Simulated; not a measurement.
# LaAgSO (P4/nmm): the equilibrium volume, part 2 of 2

Aim: the volume at which the pressure of LaAgSO (P4/nmm) vanishes. The cell was built by placing the elements on the sites of a structure type; the runs don't test whether it is the stable form.

DFT r²SCAN, scalar-relativistic, plane waves, PAW.

## (4) Full relaxation

input.yaml

```yaml
crystal:
  lattice:
    - [4.0706071051, 0.0, 0.0]
    - [0.0, 4.0706071051, 0.0]
    - [0.0, 0.0, 9.0867320414]
  atoms:
    - { symbol: La, position: [0.5, 0.0, 0.1352490532] }
    - { symbol: La, position: [0.0, 0.5, 0.8647509468] }
    - { symbol: Ag, position: [0.0, 0.0, 0.5] }
    - { symbol: Ag, position: [0.5, 0.5, 0.5] }
    - { symbol: O, position: [0.0, 0.0, 0.0] }
    - { symbol: O, position: [0.5, 0.5, 0.0] }
    - { symbol: S, position: [0.5, 0.0, 0.6918605814] }
    - { symbol: S, position: [0.0, 0.5, 0.3081394186] }
basis:
  ecutwfc: 500
kpoints:
  mp_grid: { grid: [6, 6, 4] }
hamiltonian:
  xc: r2scan
scf:
  occupations: { method: gaussian, width: 0.02 }
output:
  forces: true
  stress: true
  eigenvalues: true
  write_density: true
  write_potential: true
  elf: true
  volumetric_format: npy
relax:
  adjacent_minimum: "off"
  f_tol: 0.005
  max_steps: 80
  cell: { stress_tol: 0.05 }
```

Command:

```console
$ dft run input.yaml --threads 8 --pin off --max-ram 14336MiB --backend cpu --events-out ev --progress --plain --runs-dir out
```

The log of the run:

```text
Warning: RAYON_NUM_THREADS=8 ignored (pool sized by the plan → 8); use --threads N
Engine: dft, aarch64-unknown-linux-gnu
Pseudopotentials: kind: paw
Pseudopotential: La, paw, valence charge 11, recommended cutoff 500 eV (meta_gga), La.paw
Pseudopotential: Ag, paw, valence charge 19, recommended cutoff 500 eV (meta_gga), Ag.paw
Pseudopotential: O, paw, valence charge 6, recommended cutoff 500 eV (meta_gga), O.paw
Pseudopotential: S, paw, valence charge 6, recommended cutoff 500 eV (meta_gga), S.paw
Functional definition: r2SCAN
  parameter k0 = 0.174
  parameter k1 = 0.065
  parameter a1 = 4.9479
  exchange = r2scan_x(k0 = k0, k1 = k1, a1 = a1)
  correlation = r2scan_c
Crystal: 8 atoms, lattice volume = 150.566 Å³
Basis set: ecut = 500 eV, 3873 PW (Γ), exchange–correlation on 120×120×288 points (64 copies of the dense FFT grid, shifted against one another)
Bands: 51, of which v1, the nominal top of the filled ones, is band 42 counted from 1 (41 counted from 0)
Symmetry: 16 space group operations
Space group: P4/nmm (ITA 129), of the structure as read, at distance tolerance 5.3e-5 Å
k-points: 30 of 144
Non-local potential: La, projectors of the file, l = 0: 3, l = 1: 2, l = 2: 2, l = 3: 3
Non-local potential: Ag, projectors of the file, l = 0: 3, l = 1: 2, l = 2: 2, l = 3: 1
Non-local potential: O, projectors of the file, l = 0: 2, l = 1: 2, l = 2: 1
Non-local potential: S, projectors of the file, l = 0: 2, l = 1: 2, l = 2: 2
PAW form: soft (Blöchl's): semilocal exchange-correlation on the pseudo side does not see the compensation charge
PAW frozen core: La, regenerated for the run's functional (the file was generated under x = pbe(κ = 0.804, μ = 0.2195149727645171), c = pbe(β = 0.06672455060314922))
PAW frozen core: Ag, regenerated for the run's functional (the file was generated under x = pbe(κ = 0.804, μ = 0.2195149727645171), c = pbe(β = 0.06672455060314922))
PAW frozen core: O, regenerated for the run's functional (the file was generated under x = pbe(κ = 0.804, μ = 0.2195149727645171), c = pbe(β = 0.06672455060314922))
PAW frozen core: S, regenerated for the run's functional (the file was generated under x = pbe(κ = 0.804, μ = 0.2195149727645171), c = pbe(β = 0.06672455060314922))
PAW one-centre angular grid: La, 974 points (default); XC on 160 Gauss nodes
PAW one-centre angular grid: Ag, 590 points (default); XC on 160 Gauss nodes
PAW one-centre angular grid: O, 302 points (default); XC on 160 Gauss nodes
PAW one-centre angular grid: S, 302 points (default); XC on 160 Gauss nodes
Initial density: superposition of atomic densities (neutral atoms: chi_scale 0, normalization atom), corrected by the library's trained network
Initial wavefunctions: pseudopotential atomic-orbital guess
Functional: x = r2scan, c = r2scan; τ floored in thin density (d = 2e-4 eV/Å³)
SCF iter   1: F=—  HF=-30698.550120 eV  |F-HF|=—  |Δ(HF+E_count)|=         —  Δρ=1.19e-2  dr2=2.68e-1  dr2_τ=1.66e-1  ethr=1.77e-3  ⟨swp⟩=8.5  Hψ=6448  notcnv=0  defer=3
preconditioner: auto → Resta (q_TF=auto, 2.475 Å⁻¹)  ε∞=5.7  [insulator: Δε(μ)=1.827 eV  Ē_g=11.139 eV  σ=0.020 eV  W_gap=1.00  n_scr=38 (ndim 8)  ℏωp=24.2 eV  f_vac=0.000  D(μ)=0.00/eV (n_scr^D=0)  ε∞_Penn≈5.7]
SCF iter   2: F=—  HF=-30698.651699 eV  |F-HF|=—  |Δ(HF+E_count)|=   1.02e-1  Δρ=5.24e-3  dr2=2.77e-2  dr2_τ=6.41e-3  ethr=3.20e-4  ⟨swp⟩=4.7  Hψ=3111  notcnv=0  defer=136
SCF iter   3: F=—  HF=-30698.648649 eV  |F-HF|=—  |Δ(HF+E_count)|=   3.05e-3  Δρ=2.08e-3  dr2=5.70e-3  dr2_τ=3.52e-4  ethr=3.30e-5  ⟨swp⟩=4.7  Hψ=2819  notcnv=0  defer=136
SCF iter   4: F=—  HF=-30698.648235 eV  |F-HF|=—  |Δ(HF+E_count)|=   4.14e-4  Δρ=4.69e-4  dr2=3.06e-4  dr2_τ=2.16e-5  ethr=6.78e-6  ⟨swp⟩=4.0  Hψ=2740  notcnv=0  defer=136
SCF iter   5: F=—  HF=-30698.648288 eV  |F-HF|=—  |Δ(HF+E_count)|=   5.33e-5  Δρ=2.23e-4  dr2=7.78e-5  dr2_τ=7.37e-6  ethr=3.64e-7  ⟨swp⟩=2.4  Hψ=2570  notcnv=0  defer=136
SCF iter   6: F=—  HF=-30698.648287 eV  |F-HF|=—  |Δ(HF+E_count)|=   1.65e-6  Δρ=5.70e-5  dr2=5.40e-6  dr2_τ=3.48e-7  ethr=9.26e-8  ⟨swp⟩=2.0  Hψ=2494  notcnv=0  defer=136
SCF iter   7: F=—  HF=-30698.648288 eV  |F-HF|=—  |Δ(HF+E_count)|=   9.17e-7  Δρ=2.17e-5  dr2=8.29e-7  dr2_τ=4.70e-8  ethr=6.43e-9  ⟨swp⟩=2.2  Hψ=2359  notcnv=0  defer=136
SCF iter   8: F=-30698.648288 eV  HF=-30698.648288 eV  |F-HF|=4.86e-9  |Δ(HF+E_count)|=   2.13e-8  Δρ=3.16e-6  dr2=1.40e-8  dr2_τ=1.13e-9  ethr=1.19e-10  ⟨swp⟩=17.2  Hψ=13002  notcnv=0
SCF 1 converged in 8 iterations: F = -30698.648288 eV  dr2 = 1.40e-8
relax step   1: F+E_penalty+E_count = -30698.64828755 eV  Δ(F+E_penalty+E_count) = +0.000e0 eV  max|allowed force component| = 2.877e-2 eV/Å  Δτ_max = 0.0000 Å  P = +0.060 GPa  Ω = 150.566 Å³  (8 SCF iters, dr2 threshold 1.00e-7 eV, accepted)
Crystal: 8 atoms, lattice volume = 150.484 Å³
Basis set: ecut = 500 eV, 3865 PW (Γ), exchange–correlation on 120×120×288 points (64 copies of the dense FFT grid, shifted against one another)
Initial density: handed on by an earlier stage of this run
Initial wavefunctions: those handed on with the density
iter 1 solved again at ethr=4.28e-7 eV; its pass at ethr=3.10e-3 eV (dr2=3.60e-4 eV) is discarded
SCF iter   1: F=—  HF=-30698.647204 eV  |F-HF|=—  |Δ(HF+E_count)|=         —  Δρ=4.73e-4  dr2=3.44e-4  dr2_τ=5.19e-4  ethr=4.28e-7  ⟨swp⟩=3.1  Hψ=7452  notcnv=0
preconditioner: auto → Resta (q_TF=auto, 2.476 Å⁻¹)  ε∞=6.1  [insulator: Δε(μ)=1.777 eV  Ē_g=10.775 eV  σ=0.020 eV  W_gap=1.00  n_scr=38 (ndim 8)  ℏωp=24.2 eV  f_vac=0.000  D(μ)=0.00/eV (n_scr^D=0)  ε∞_Penn≈6.1]
SCF iter   2: F=—  HF=-30698.648066 eV  |F-HF|=—  |Δ(HF+E_count)|=   8.63e-4  Δρ=2.08e-4  dr2=5.90e-5  dr2_τ=5.29e-6  ethr=4.10e-7  ⟨swp⟩=2.0  Hψ=2560  notcnv=0
SCF iter   3: F=—  HF=-30698.648060 eV  |F-HF|=—  |Δ(HF+E_count)|=   6.78e-6  Δρ=8.40e-5  dr2=1.32e-5  dr2_τ=9.64e-7  ethr=7.02e-8  ⟨swp⟩=2.4  Hψ=2112  notcnv=0
SCF iter   4: F=—  HF=-30698.648059 eV  |F-HF|=—  |Δ(HF+E_count)|=   8.80e-7  Δρ=2.09e-5  dr2=6.77e-7  dr2_τ=5.80e-8  ethr=1.57e-8  ⟨swp⟩=2.0  Hψ=2386  notcnv=0
SCF iter   5: F=—  HF=-30698.648059 eV  |F-HF|=—  |Δ(HF+E_count)|=   2.32e-7  Δρ=8.91e-6  dr2=1.23e-7  dr2_τ=9.17e-9  ethr=8.06e-10  ⟨swp⟩=2.0  Hψ=2540  notcnv=0
SCF iter   6: F=-30698.648059 eV  HF=-30698.648059 eV  |F-HF|=9.30e-9  |Δ(HF+E_count)|=   9.39e-9  Δρ=3.73e-6  dr2=1.85e-8  dr2_τ=1.50e-9  ethr=6.16e-11  ⟨swp⟩=13.8  Hψ=11840  notcnv=0
SCF 2 converged in 6 iterations: F = -30698.648059 eV  dr2 = 1.85e-8
relax step   2: F+E_penalty+E_count = -30698.64805904 eV  Δ(F+E_penalty+E_count) = +2.285e-4 eV  max|allowed force component| = 8.116e-2 eV/Å  Δτ_max = 0.0058 Å  P = -0.036 GPa  Ω = 150.484 Å³  energy of the carried Pulay correction = +2.851e-5 eV  (6 SCF iters, dr2 threshold 5.17e-8 eV, rejected (line search))
Crystal: 8 atoms, lattice volume = 150.615 Å³
iter 1 solved again at ethr=2.72e-7 eV; its pass at ethr=3.10e-3 eV (dr2=2.28e-4 eV) is discarded
SCF iter   1: F=—  HF=-30698.647817 eV  |F-HF|=—  |Δ(HF+E_count)|=         —  Δρ=3.85e-4  dr2=2.24e-4  dr2_τ=3.02e-4  ethr=2.72e-7  ⟨swp⟩=3.4  Hψ=7634  notcnv=0
preconditioner: auto → Resta (q_TF=auto, 2.475 Å⁻¹)  ε∞=6.0  [insulator: Δε(μ)=1.774 eV  Ē_g=10.773 eV  σ=0.020 eV  W_gap=1.00  n_scr=38 (ndim 8)  ℏωp=24.2 eV  f_vac=0.000  D(μ)=0.00/eV (n_scr^D=0)  ε∞_Penn≈6.0]
SCF iter   2: F=—  HF=-30698.648390 eV  |F-HF|=—  |Δ(HF+E_count)|=   5.73e-4  Δρ=1.71e-4  dr2=3.86e-5  dr2_τ=3.60e-6  ethr=2.66e-7  ⟨swp⟩=2.0  Hψ=2562  notcnv=0
SCF iter   3: F=—  HF=-30698.648381 eV  |F-HF|=—  |Δ(HF+E_count)|=   9.22e-6  Δρ=7.23e-5  dr2=9.41e-6  dr2_τ=6.70e-7  ethr=4.60e-8  ⟨swp⟩=2.6  Hψ=2405  notcnv=0
SCF iter   4: F=—  HF=-30698.648370 eV  |F-HF|=—  |Δ(HF+E_count)|=   1.09e-5  Δρ=1.66e-5  dr2=4.31e-7  dr2_τ=3.79e-8  ethr=1.12e-8  ⟨swp⟩=2.0  Hψ=2393  notcnv=0
SCF iter   5: F=—  HF=-30698.648373 eV  |F-HF|=—  |Δ(HF+E_count)|=   2.91e-6  Δρ=7.95e-6  dr2=9.40e-8  dr2_τ=7.21e-9  ethr=5.13e-10  ⟨swp⟩=2.0  Hψ=2540  notcnv=0
SCF iter   6: F=—  HF=-30698.648373 eV  |F-HF|=—  |Δ(HF+E_count)|=   6.71e-9  Δρ=3.64e-6  dr2=1.78e-8  dr2_τ=1.65e-9  ethr=1.12e-10  ⟨swp⟩=2.0  Hψ=2606  notcnv=0
SCF iter   7: F=—  HF=-30698.648373 eV  |F-HF|=—  |Δ(HF+E_count)|=  8.88e-10  Δρ=9.58e-7  dr2=9.94e-10  dr2_τ=7.88e-11  ethr=2.12e-11  ⟨swp⟩=2.0  Hψ=2570  notcnv=0
SCF iter   8: F=-30698.648373 eV  HF=-30698.648373 eV  |F-HF|=7.28e-12  |Δ(HF+E_count)|=   1.06e-9  Δρ=1.75e-7  dr2=5.31e-11  dr2_τ=8.39e-12  ethr=1.00e-12  ⟨swp⟩=8.7  Hψ=9466  notcnv=0
SCF 3 converged in 8 iterations: F = -30698.648373 eV  dr2 = 5.31e-11
relax step   3: F+E_penalty+E_count = -30698.64837305 eV  Δ(F+E_penalty+E_count) = -8.549e-5 eV  max|allowed force component| = 5.336e-3 eV/Å  Δτ_max = 0.0011 Å  P = +0.006 GPa  Ω = 150.615 Å³  energy of the carried Pulay correction = -1.701e-5 eV  (8 SCF iters, accepted)
[... 10 lines left out ...]
relax step   4: F+E_penalty+E_count = -30698.64838045 eV  Δ(F+E_penalty+E_count) = -7.402e-6 eV  max|allowed force component| = 3.599e-3 eV/Å  Δτ_max = 0.0001 Å  P = -0.015 GPa  Ω = 150.667 Å³  energy of the carried Pulay correction = -3.517e-5 eV  (5 SCF iters, dr2 threshold 7.01e-9 eV, accepted)
Initial wavefunctions: pseudopotential atomic-orbital guess (no wavefunctions were taken with the density)
iter 1 solved again at ethr=1.14e-6 eV; its pass at ethr=3.10e-3 eV (dr2=9.54e-4 eV) is discarded
SCF iter   1: F=—  HF=-30698.648390 eV  |F-HF|=—  |Δ(HF+E_count)|=         —  Δρ=3.93e-5  dr2=4.68e-8  dr2_τ=1.40e-8  ethr=1.14e-6  ⟨swp⟩=3.2  Hψ=10361  notcnv=0
eigensolver tolerance schedule: the retry pair's looser diagonalisation over-reported the residual by 20408.09 of it (diagonalisation noise at an unbounded share of the residual, at the tolerance the schedule requests for it); recorded, not acted on — ethr = c·dr2/N_el stays at c = 1.0e-1
SCF iter   2: F=—  HF=-30698.648415 eV  |F-HF|=—  |Δ(HF+E_count)|=   2.43e-5  Δρ=1.98e-5  dr2=1.27e-8  dr2_τ=2.33e-7  ethr=5.57e-11  ⟨swp⟩=3.1  Hψ=3773  notcnv=0
SCF iter   3: F=—  HF=-30698.648418 eV  |F-HF|=—  |Δ(HF+E_count)|=   3.53e-6  Δρ=1.83e-6  dr2=2.32e-9  dr2_τ=1.20e-9  ethr=1.51e-11  ⟨swp⟩=2.0  Hψ=2550  notcnv=0
SCF iter   4: F=—  HF=-30698.648418 eV  |F-HF|=—  |Δ(HF+E_count)|=   1.61e-8  Δρ=4.39e-7  dr2=2.19e-10  dr2_τ=3.46e-11  ethr=2.76e-12  ⟨swp⟩=2.0  Hψ=2490  notcnv=0
SCF iter   5: F=-30698.648418 eV  HF=-30698.648418 eV  |F-HF|=2.18e-11  |Δ(HF+E_count)|=  2.91e-10  Δρ=2.18e-7  dr2=7.04e-11  dr2_τ=5.36e-12  ethr=1.00e-12  ⟨swp⟩=8.7  Hψ=8397  notcnv=0
SCF 5 converged in 5 iterations: F = -30698.648418 eV  dr2 = 7.04e-11
relax step   5: F+E_penalty+E_count = -30698.64841805 eV  Δ(F+E_penalty+E_count) = -3.760e-5 eV  max|allowed force component| = 3.616e-3 eV/Å  Δτ_max = 0.0000 Å  P = -0.015 GPa  Ω = 150.667 Å³  stress off target by 1.79e-2 GPa  SCF on the basis re-selected at this cell (its energy is not comparable with the rows above)  (5 SCF iters)
basis re-selected at this cell: Δ(F+E_penalty+E_count) = -3.760e-5 eV, ΔP = +0.000 GPa vs the last step (what re-selecting the basis moved, of the pressure what is left beyond the Pulay correction that the steps carried, after the strain that the cell walked since its last selection, with what the two solves' SCF thresholds leave and, on support functions, any second-order correction that the steps lacked; it is no measure of the basis error at this ecutwfc). This SCF's stress stands 1.79e-2 GPa from its target on what of the cell is left free (relax.cell.stress_tol is 5.00e-2 GPa) and its largest allowed force component is 3.62e-3 eV/Å (relax.f_tol is 5.00e-3 eV/Å): within both
SCF converged after 5 iterations
Free energy (F): -30698.648418 eV
Harris-Foulkes:  -30698.648418 eV  (|F-HF|=2.18e-11)
Internal energy: -30698.648418 eV  (E = F + TS)
E sigma→0 (E₀):  -30698.648418 eV
Fermi energy:    11.608927 eV
--- Per-component energies (eV) ---
  E_band       = -711.712794
  E_kinetic    = 2009.052262
  E_local      = -8792.511860  (includes V_loc(G=0)·N_el)
  E_nonlocal   = 506.747267
  E_hartree    = 3904.057344
  E_xc         = -953.631065
  E_vxc        = -1249.406076  (∫ρ·V_xc dr)
  E_paw        = -20263.103632  (= ΣΔE_a)
  E_vpaw       = -1070.101066  (= ΣTr[D̂ρ^β])
  E_aug_tail   = 0.002107  (compensation charges beyond the density's cutoff)
  E_vtau       = 76.389359  (kinetic-family band-sum trace: ∫τ·v_τ [+ j·A + Jᵃ·Aᵃ] dr)
  E_ewald      = -7108.095830
  E_core_change = -1.165012  (= ΣΔE_core)
  E_smearing   = -0.000000  (= −TS)
  E_closure    = 0.000000  (closes the sum)
  Σ components = -30698.648418   (vs F -30698.648418, Δ=0.00e0)
--- Forces (eV/Å), atoms counted from 1 ---
  atom   1  La    -0.00000000     0.00000000    -0.00135827
  atom   2  La     0.00000000     0.00000000     0.00135827
  atom   3  Ag    -0.00000000     0.00000000     0.00000000
  atom   4  Ag     0.00000000     0.00000000    -0.00000000
  atom   5  O     -0.00000000     0.00000000    -0.00000000
  atom   6  O      0.00000000     0.00000000     0.00000000
  atom   7  S     -0.00000000     0.00000000     0.00361561
  atom   8  S      0.00000000     0.00000000    -0.00361561
  max |Σ_I F_I| component: 6.90e-17 eV/Å
--- Stress (GPa, compression-positive) ---
       -0.017899       0.000000      -0.000000
        0.000000      -0.017899       0.000000
       -0.000000       0.000000      -0.008330
  P = ⅓ Tr σ = -0.0147 GPa (-0.147 kbar)
--- Band table (eV; the first three rows and the last of 30) ---
  k-point 0: bands = ["-82.6663", "-82.6536", "-45.3664", "-45.3664", "-45.2903", "-45.2814", "-45.2814", "-45.2735", "-21.4686", "-21.2481", "-8.5015", "-7.2799", "-4.8458", "-4.8458", "-4.6012", "-4.3853", "-4.3853", "-3.4322", "-1.7347", "-1.5921", "5.3752", "5.4323", "5.8593", "5.9240", "5.9240", "6.9417", "7.1041", "7.1942", "7.1942", "7.4206", "7.4206", "7.6236", "7.7576", "8.1473", "8.6075", "8.6075", "8.8154", "9.2867", "9.2867", "10.0479", "10.7224", "10.7224", "12.4953", "13.8677", "14.2653", "14.3830", "14.8280", "15.0075", "15.0075", "15.0107", "15.0487"]
  k-point 1: bands = ["-82.6663", "-82.6536", "-45.3664", "-45.3664", "-45.2903", "-45.2814", "-45.2814", "-45.2735", "-21.4686", "-21.2481", "-8.5012", "-7.2799", "-4.8459", "-4.8459", "-4.6114", "-4.3852", "-4.3852", "-3.4082", "-1.8038", "-1.5360", "5.3022", "5.4708", "5.8593", "5.9177", "5.9177", "6.8613", "7.0824", "7.2309", "7.2309", "7.4075", "7.4075", "7.6526", "8.0434", "8.1473", "8.5077", "8.5077", "8.8154", "9.4339", "9.4339", "9.7684", "10.6430", "10.6430", "12.7016", "13.7989", "14.3093", "14.3866", "14.8273", "15.0296", "15.0330", "15.0330", "15.0604"]
  k-point 2: bands = ["-82.6663", "-82.6536", "-45.3664", "-45.3664", "-45.2903", "-45.2814", "-45.2814", "-45.2734", "-21.4686", "-21.2482", "-8.5009", "-7.2798", "-4.8460", "-4.8460", "-4.6213", "-4.3850", "-4.3850", "-3.3840", "-1.8533", "-1.5001", "5.2526", "5.4870", "5.8593", "5.9114", "5.9114", "6.8072", "7.0627", "7.2774", "7.2774", "7.3856", "7.3856", "7.6796", "8.1472", "8.3862", "8.4263", "8.4263", "8.8154", "9.4208", "9.5754", "9.5754", "10.5498", "10.5498", "12.9025", "13.7402", "14.3433", "14.3914", "14.8267", "15.0542", "15.0542", "15.0553", "15.0781"]
  k-point 29: bands = ["-82.6600", "-82.6600", "-45.3755", "-45.3755", "-45.2817", "-45.2817", "-45.2740", "-45.2740", "-21.2583", "-21.2583", "-8.8719", "-8.8719", "-4.8494", "-4.8494", "-4.7596", "-4.7596", "-2.7949", "-2.7949", "-1.5527", "-1.5527", "5.7041", "5.7041", "6.2997", "6.2997", "6.6270", "6.6270", "6.9768", "6.9768", "7.1955", "7.1955", "7.8280", "7.8280", "8.2095", "8.2095", "8.4878", "8.4878", "8.7959", "8.7959", "8.9941", "8.9941", "9.3401", "9.3401", "14.3345", "14.3345", "14.8447", "14.8447", "14.9282", "14.9282", "15.0545", "15.0545", "15.1385"]
--- Relaxed structure (4 steps of the walk, 3 accepted, 1 SCFs on fresh bases) ---
  F+E_penalty+E_count = -30698.64841805 eV   max|allowed force component| = 3.616e-3 eV/Å   (the final SCF, on the basis selected at the relaxed cell)
  cell:  # Å, volume = 150.6666 Å³
    - [4.068854211168563, 0.0, 0.0]
    - [0.0, 4.068854211168563, 0.0]
    - [0.0, 0.0, 9.100657129306956]
  atoms:
    - { symbol: La, position: [0.5, 1.732657051597334e-38, 0.13535633076696524] }
    - { symbol: La, position: [4.002437789189842e-36, 0.5, 0.8646436692330348] }
    - { symbol: Ag, position: [-4.6839495628181264e-36, -4.9091949795257805e-37, 0.5000000000000001] }
    - { symbol: Ag, position: [0.5, 0.5, 0.5000000000000001] }
    - { symbol: O, position: [3.355579156593504e-36, 6.641852031123114e-37, -3.728658194805942e-22] }
    - { symbol: O, position: [0.5, 0.5, -3.7286581948059093e-22] }
    - { symbol: S, position: [0.5, -9.067571903359383e-37, 0.691886597538033] }
    - { symbol: S, position: [-3.9446825541365974e-36, 0.5, 0.3081134024619671] }
```

It took 29 s on 8 threads of Arm Neoverse V1, shared host; peak memory 1.2 GiB.

Step by step:

```
step  energy from step 1 (meV/atom)  largest force component (eV/Å)  pressure (GPa)  volume (Å³/atom)
   1                            0.0                           0.029            0.06            18.821
   2                            0.0                           0.081           -0.04            18.810
   3                            0.0                           0.005            0.01            18.827
   4                            0.0                           0.004           -0.01            18.833
   5                            0.0                           0.004           -0.01            18.833
```

Step 1 is the start. Step 2 was tried and not accepted. Step 5 repeats the geometry before it on a plane-wave basis chosen anew for the final cell, which leaves the energy as it was.

Read off: volume 18.833 Å³/atom, pressure -0.01 GPa, gap on the mesh 1.77 eV.

## (5) The volume search in one table

```
step   level   mesh  relaxed  volume (Å³/atom)  pressure (GPa)
   2  r²SCAN  4×4×2  nothing            18.718            4.72
   3  r²SCAN  6×6×2      all            18.821            0.06
   4  r²SCAN  6×6×4      all            18.833           -0.01
```

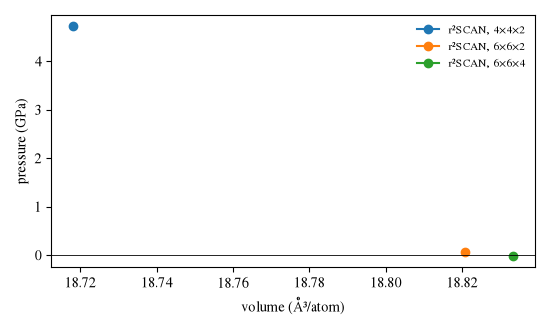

Pressure against volume, run by run.

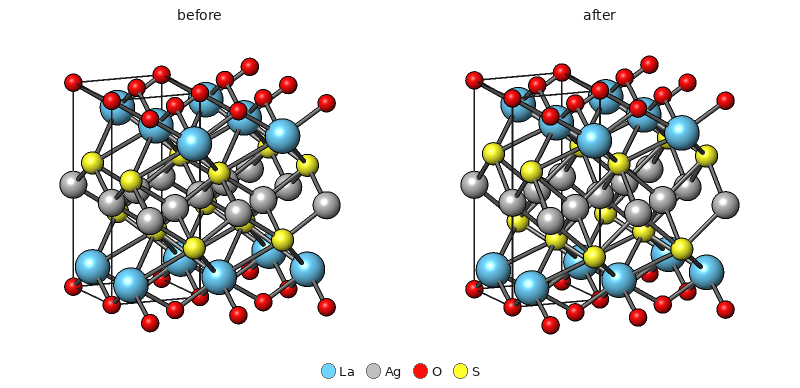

Before and after, drawn at the same scale.

How the cell compares, before and after:

| cell as typed | before | after | change |
| --- | --- | --- | --- |
| a (Å) | 4.104 | 4.069 | -0.9 % |
| b (Å) | 4.104 | 4.069 | -0.9 % |
| c (Å) | 8.890 | 9.101 | +2.4 % |
| volume (Å³/atom) | 18.718 | 18.833 | +0.6 % |
| shortest distance (Å) | 2.407 | 2.378 | -1.2 % |
| space group | P4/nmm | P4/nmm | same |

## (6) Results

What follows sums up all 2 parts. Changes of volume or cell count from the first structure of part 1.

```
         quantity                                                                      value
           volume                                                             18.833 Å³/atom
         pressure                                                                  -0.01 GPa
conventional cell  a = 4.069 Å, b = 4.069 Å, c = 9.101 Å, α = 90.00°, β = 90.00°, γ = 90.00°
  gap on the mesh                                                                    1.77 eV
```

What this shows: From the first run shown, the volume went from 18.72 to 18.83 Å³/atom (+0.6 %) in 3 runs, where the pressure is zero within 0.01 GPa.

These are semilocal Kohn-Sham gaps, which aren't the measured quantity. Such gaps usually fall short of the measured ones. Spin-orbit coupling is left out, though the cell holds La; it can move the gap.
